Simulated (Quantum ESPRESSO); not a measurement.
# 1T-SnSSe, 2 layers, AA stacking, stepped through the field along the normal, part 2 of 4

Wanted: a table for 1T-SnSSe, 2 layers, AA stacking against the field along the normal, and what can be fitted to it.

Quantum ESPRESSO 7.5; plane-wave DFT, PBE, GBRV ultrasoft pseudopotentials.

So far. Step 2 (Variable-cell relaxation of the reference):  The last row is no step: it is a fresh SCF in the final cell with a new plane-wave basis, +23 meV from the row before, a sign that the cell is biased by the basis (Pulay stress).

## 3. SCF with pw.x, 0 V/Å

The self-consistent run of this member.

Level of this step: plane-wave DFT, PBE, GBRV ultrasoft pseudopotentials (Quantum ESPRESSO 7.5).

The input, m0.scf.in:

```
&control
  prefix = 'm0.scf'
  outdir = './out'
  pseudo_dir = './pseudo'
  calculation = 'scf'
  tprnfor = .true.
  tefield = .true.
  dipfield = .true.
/
&system
  ibrav = 0
  nat = 6
  ntyp = 3
  ecutwfc = 40
  ecutrho = 200
  occupations = 'smearing'
  smearing = 'fd'
  degauss = 0.002
  edir = 3
  emaxpos = 0.97
  eopreg = 0.04
  eamp = 0.0
  nbnd = 32
/
&electrons
  conv_thr = 1e-09
  mixing_beta = 0.4
  electron_maxstep = 120
  mixing_mode = 'plain'
/
ATOMIC_SPECIES
  Se  78.9710  se_pbe_v1.uspp.F.UPF
  Sn  118.7100  sn_pbe_v1.4.uspp.F.UPF
  S   32.0600  s_pbe_v1.4.uspp.F.UPF
CELL_PARAMETERS angstrom
  3.72987848400000 0.00000000000000 0.00000000000000
  -1.86493924200000 3.23016952000000 0.00000000000000
  0.00000000000000 0.00000000000000 24.29574204000000
ATOMIC_POSITIONS crystal
  Se  0.666666666700 0.333333333300 0.314035330300
  Sn  0.000000000000 0.000000000000 0.380919735500
  S   0.333333333300 0.666666666700 0.441390352300
  Se  0.666666666700 0.333333333300 0.560058487900
  Sn  0.000000000000 0.000000000000 0.626892341000
  S   0.333333333300 0.666666666700 0.687364742000
K_POINTS automatic
  6 6 1 0 0 0
```

On the command line:

```sh
$ OMP_NUM_THREADS=1 mpirun -n 4 pw.x -nk 2 -in m0.scf.in > m0.scf.out
```

What it wrote:

```text
[banner, memory and clock lines left out]
Program PWSCF v.7.5 starts
[citation notice left out]

[...]
bravais-lattice index     =            0
     lattice parameter (alat)  =       7.0484  a.u.
     unit-cell volume          =    1975.3623 (a.u.)^3
     number of atoms/cell      =            6
     number of atomic types    =            3
     number of electrons       =        52.00
     number of Kohn-Sham states=           32
     kinetic-energy cutoff     =      40.0000  Ry
     charge density cutoff     =     200.0000  Ry
     scf convergence threshold =      1.0E-09
     mixing beta               =       0.4000
     number of iterations used =            8  plain     mixing
     Exchange-correlation=  SLA  PW   PBX  PBC
                           (   1   4   3   4   0   0   0)

[...]
PseudoPot. # 1 for Se read from file:
     ./pseudo/se_pbe_v1.uspp.F.UPF
     Pseudo is Ultrasoft + core correction, Zval =  6.0
     Generated by new atomic code, or converted to UPF format
     Using radial grid of  877 points,  6 beta functions with:
                l(1) =   0
                l(2) =   0
                l(3) =   1
                l(4) =   1
                l(5) =   2
                l(6) =   2
     Q(r) pseudized with  8 coefficients,  rinner =    1.300   1.300   1.300
                                                       1.300   1.300

     PseudoPot. # 2 for Sn read from file:
     ./pseudo/sn_pbe_v1.4.uspp.F.UPF
     Pseudo is Ultrasoft + core correction, Zval = 14.0
     Generated by new atomic code, or converted to UPF format
     Using radial grid of  891 points,  6 beta functions with:
                l(1) =   0
                l(2) =   0
                l(3) =   1
                l(4) =   1
                l(5) =   2
                l(6) =   2
     Q(r) pseudized with  8 coefficients,  rinner =    1.350   1.350   1.350
                                                       1.350   1.350

     PseudoPot. # 3 for S  read from file:
     ./pseudo/s_pbe_v1.4.uspp.F.UPF
     Pseudo is Ultrasoft + core correction, Zval =  6.0
     Generated by new atomic code, or converted to UPF format
     Using radial grid of  907 points,  6 beta functions with:
                l(1) =   0
                l(2) =   0
                l(3) =   1
                l(4) =   1
                l(5) =   2
                l(6) =   2
     Q(r) pseudized with  8 coefficients,  rinner =    1.300   1.300   1.300
                                                       1.300   1.300

     atomic species   valence    mass     pseudopotential
     Se                6.00    78.97100     Se( 1.00)
     Sn               14.00   118.71000     Sn( 1.00)
     S                 6.00    32.06000     S ( 1.00)

     No symmetry found

[...]
number of k points=    20  Fermi-Dirac smearing, width (Ry)=  0.0020
[...]
Dense  grid:    94239 G-vectors     FFT dimensions: (  32,  32, 216)

     Smooth grid:    67487 G-vectors     FFT dimensions: (  30,  30, 192)

     Initial potential from superposition of free atoms

     starting charge      49.9997, renormalised to      52.0000

     negative rho (up, down):  2.283E-04 0.000E+00

     Adding external electric field

     Computed dipole along edir(3) :
        Dipole                0.1406 Ry au,          0.3573 Debye
        Dipole field          0.0009 Ry au,

        Potential amp.       -0.0788 Ry
        Total length         44.0758 bohr

     Starting wfcs are   34 randomized atomic wfcs

     per-process dynamical memory:    63.7 Mb

     Self-consistent Calculation

     iteration #  1     ecut=    40.00 Ry     beta= 0.40
     Davidson diagonalization with overlap
     ethr =  1.00E-02,  avg # of iterations =  3.0

     negative rho (up, down):  5.603E-05 0.000E+00

     Adding external electric field

     Computed dipole along edir(3) :
        Dipole               -0.3815 Ry au,         -0.9698 Debye
        Dipole field         -0.0024 Ry au,

        Potential amp.        0.2140 Ry
        Total length         44.0758 bohr

     total energy              =    -453.81760247 Ry
     estimated scf accuracy    <       1.02424771 Ry

     iteration #  2     ecut=    40.00 Ry     beta= 0.40
[...]
negative rho (up, down):  8.692E-05 0.000E+00

[...]
Dipole                1.0222 Ry au,          2.5981 Debye
[...]
total energy              =    -453.81276175 Ry
     estimated scf accuracy    <       0.70382634 Ry

     iteration #  3     ecut=    40.00 Ry     beta= 0.40
[...]
negative rho (up, down):  8.358E-05 0.000E+00

[...]
Dipole               -0.1921 Ry au,         -0.4881 Debye
[...]
total energy              =    -452.86547690 Ry
     estimated scf accuracy    <      36.16928821 Ry

     iteration #  4     ecut=    40.00 Ry     beta= 0.40
[...]
negative rho (up, down):  1.097E-04 0.000E+00

[...]
Dipole               -0.2338 Ry au,         -0.5942 Debye
[...]
total energy              =    -454.00245642 Ry
     estimated scf accuracy    <       0.18354191 Ry

     iteration #  5     ecut=    40.00 Ry     beta= 0.40
[...]
negative rho (up, down):  1.362E-04 0.000E+00

[...]
Dipole               -0.1856 Ry au,         -0.4717 Debye
[...]
total energy              =    -454.01491377 Ry
     estimated scf accuracy    <       0.12506716 Ry

     iteration #  6     ecut=    40.00 Ry     beta= 0.40
[...]
negative rho (up, down):  1.565E-04 0.000E+00

[...]
Dipole               -0.1506 Ry au,         -0.3828 Debye
[...]
total energy              =    -454.02183639 Ry
     estimated scf accuracy    <       0.03180403 Ry

[...]
iteration # 15     ecut=    40.00 Ry     beta= 0.40
[...]
negative rho (up, down):  2.522E-04 0.000E+00

[...]
Dipole               -0.0682 Ry au,         -0.1733 Debye
[...]
total energy              =    -454.02165404 Ry
     estimated scf accuracy    <       0.00000014 Ry

     iteration # 16     ecut=    40.00 Ry     beta= 0.40
[...]
negative rho (up, down):  2.522E-04 0.000E+00

[...]
Dipole               -0.0681 Ry au,         -0.1730 Debye
[...]
total energy              =    -454.02165411 Ry
     estimated scf accuracy    <       0.00000003 Ry

     iteration # 17     ecut=    40.00 Ry     beta= 0.40
[...]
negative rho (up, down):  2.522E-04 0.000E+00

[...]
Dipole               -0.0681 Ry au,         -0.1730 Debye
[...]
total energy              =    -454.02165412 Ry
     estimated scf accuracy    <          1.8E-09 Ry

     iteration # 18     ecut=    40.00 Ry     beta= 0.40
[...]
negative rho (up, down):  2.522E-04 0.000E+00

[...]
Dipole               -0.0681 Ry au,         -0.1730 Debye
[...]
End of self-consistent calculation

          k = 0.0000 0.0000 0.0000 (  8391 PWs)   bands (ev):

   -21.0701 -21.0701 -21.0321 -21.0134 -21.0134 -20.8695 -20.8695 -20.8311
   -20.8126 -20.8126 -13.6176 -13.3814 -12.1350 -11.8312  -5.6573  -5.0620
    -1.5530  -0.8438  -0.8438  -0.5866  -0.5866  -0.5068   0.1529   0.1529
     0.3317   0.3318   1.7554   2.5310   3.4771   3.7521   4.9429   4.9445

          k = 0.0000 0.1925 0.0000 (  8420 PWs)   bands (ev):

   -21.0828 -21.0574 -21.0252 -21.0194 -21.0127 -20.8822 -20.8568 -20.8243
   -20.8185 -20.8119 -13.3327 -13.0974 -11.9303 -11.6383  -5.6592  -5.2395
    -2.4135  -2.0357  -1.4425  -1.3452  -1.1460  -1.0926  -0.9459  -0.2376
     0.0364   0.2615   2.4363   2.7467   4.2108   4.5975   5.2595   5.4810

[...]
the Fermi energy is     0.6927 ev

!    total energy              =    -454.02165412 Ry
     estimated scf accuracy    <          6.1E-10 Ry
     smearing contrib. (-TS)   =      -0.00000001 Ry
     internal energy E=F+TS    =    -454.02165411 Ry

     The total energy is F=E-TS. E is the sum of the following terms:
     one-electron contribution =   -1948.66504430 Ry
     hartree contribution      =     992.14921186 Ry
     xc contribution           =    -162.43919190 Ry
     ewald contribution        =     664.93334075 Ry
     electric field correction =       0.00002949 Ry

     convergence has been achieved in  18 iterations

     negative rho (up, down):  2.522E-04 0.000E+00

     Forces acting on atoms (cartesian axes, Ry/au):

     atom    1 type  1   force =    -0.00000008    0.00000023   -0.00336719
     atom    2 type  2   force =    -0.00000001    0.00000003   -0.00208915
     atom    3 type  3   force =    -0.00000021    0.00000015   -0.00093048
     atom    4 type  1   force =    -0.00000012    0.00000023    0.00122281
     atom    5 type  2   force =     0.00000067   -0.00000076    0.00235084
     atom    6 type  3   force =    -0.00000025    0.00000012    0.00281317

     Total force =     0.005613     Total SCF correction =     0.000112

[...]
```

Wall time 72 s (4 MPI ranks of Arm Neoverse V1, shared host); peak memory 0.65 GiB; 4.8 min of CPU time.

Numbers from this step:

```
free energy                          : -6177.2793 eV
Fermi energy                         : 0.6927 eV
dipole along the normal              : -0.03602 e·Å
valence top, on the run's zero       : 0.3318 eV
conduction bottom, on the run's zero : 1.059 eV
gap by band count                    : 0.7273 eV
```

## 4. Potential by pp.x, 0 V/Å

plot_num = 11 writes the bare and Hartree potential, from which vacuum levels or, in a crystal, the mean potential are read.

The input, m0.pot.in:

```
&inputpp
  prefix = 'm0.scf'
  outdir = './out'
  filplot = 'm0.pot.dat'
  plot_num = 11
/
```

On the command line:

```sh
$ OMP_NUM_THREADS=1 mpirun -n 4 pp.x -in m0.pot.in > m0.pot.out
```

What it wrote:

```text
[banner, memory and clock lines left out]
Program POST-PROC v.7.5 starts

          URL

     ./out/m0.scf.save/

     IMPORTANT: XC functional enforced from input :
     Exchange-correlation= PBE
                           (   1   4   3   4   0   0   0)
     Any further DFT definition will be discarded
     Please, verify this is what you really want

     negative rho (up, down):  2.522E-04 0.000E+00

     Adding external electric field

     Computed dipole along edir(3) :
        Dipole               -0.0681 Ry au,         -0.1730 Debye
        Dipole field         -0.0004 Ry au,

        Potential amp.        0.0382 Ry
        Total length         44.0758 bohr

     Calling punch_plot, plot_num =  11

     Adding external electric field

     Computed dipole along edir(3) :
        Dipole               -0.0681 Ry au,         -0.1730 Debye
        Dipole field         -0.0004 Ry au,

        Potential amp.        0.0382 Ry
        Total length         44.0758 bohr

     Writing data to file  m0.pot.dat
     Message from routine chdens:
     namelist plot not found or invalid, exiting
```

The job ended after 1.2 s (4 MPI ranks; peak memory 0.11 GiB; 4.7 s of CPU time).

Read from the output:

- slope of the potential above: 3.39e-5 eV/Å
- upper vacuum line continued to the top atoms, over the valence top: 6.293 eV
- slope of the potential below: -3.06e-5 eV/Å
- lower vacuum line continued to the bottom atoms, over the valence top: 5.752 eV
- vacuum level at the upper face over the valence top of the mesh: 6.293 eV
- vacuum level at the lower face over the valence top of the mesh: 5.752 eV

The potential energy, planar mean oscillates, so the rows of the table below give means over windows of 2.5 Å about each position, cut where the curve ends. Its maxima inside the range that stand out by 2 % of the span (Å: eV): 8.3: -4.11, 10.1: -5.10, 12.1: 5.01, 14.4: -3.97, 16.1: -4.85. Its minima: 7.6: -11.5, 9.2: -12.1, 10.7: -8.86, 13.6: -11.3, 15.2: -11.9, 16.6: -8.63.

Electrostatic potential energy of an electron, with the sawtooth; zero at the highest filled level of the SCF mesh. Table of potential energy, planar mean by z; means over each step:

```csv
z (Å),"potential energy, planar mean (eV)"
0.0,5.77
2.5,5.75
5.0,5.66
7.5,-4.05
10.0,-8.07
12.5,-0.0529
15.0,-7.81
17.5,0.380
20.0,6.28
22.5,6.29
```

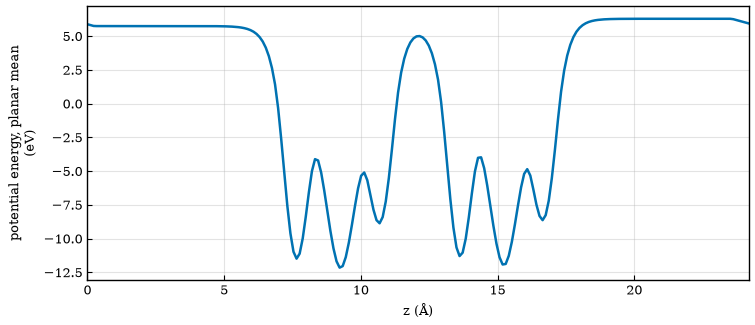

Potential energy, planar mean, plotted against z.

[end of part 2 of 4]

[Logs are printed without paths, hosts, clocks, repeated set-up lines and the standing remarks that a program may print on its own settings, such as how far it seeks lower states.]

[Hosts, paths, dates, database ids (printed as entryN), source tags and the programs' standing remarks are cut or masked in the printed files.]

[Maps of the electrostatic potential energy from the unnamed code leave out the sawtooth potential of an applied field or a dipole correction, so their vacuum need not be flat; planar profiles and work functions include it.]
